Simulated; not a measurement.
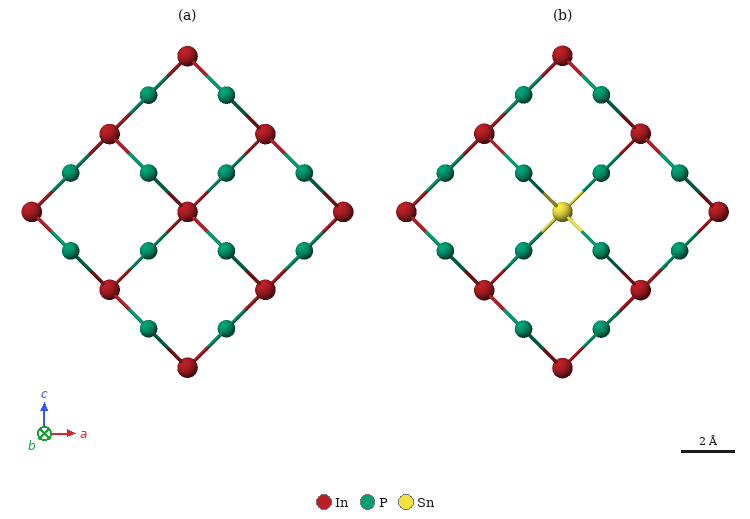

Left: perfect InP. Right: the same region with one point defect, after relaxing the atoms in a supercell of 128 sites. The picture is a ball-and-stick view of the atoms within 6.0 Å of one point, in a slice 4.2 Å thick across the line of sight, seen along the b axis.

Computed with DFT, PBEsol, PAW, plane waves. Settings: plane-wave cutoff 420 eV; k-point mesh 1 × 1 × 1; mesh shifted by (0.25, 0.25, 0.25); no spin polarisation. Fermi-Dirac smearing of 0.01 eV. A uniform background neutralises the charged cell. The axes drawn are those of the host's conventional cell.

> What kind of defect was made?

An indium atom is replaced by tin.

The charge state of the cell is +1.

> What does the relaxation do around it?

In the host the In atom has 4 P at 2.55 Å; the Sn atom ends with 4 P at 2.54 Å. Of the host's atoms, an indium atom moves furthest from its site, by 0.04 Å.

Limits of the set-up: the cell is charged, on a uniform background, and energies carry no finite-size correction.

The PBEsol relaxation behind this (128 atoms in its input) took 8.6 s of wall time on one NVIDIA GB200 GPU, with 8 threads of Arm Neoverse V2. The machine was shared, so the time is rough. The program was a development build.
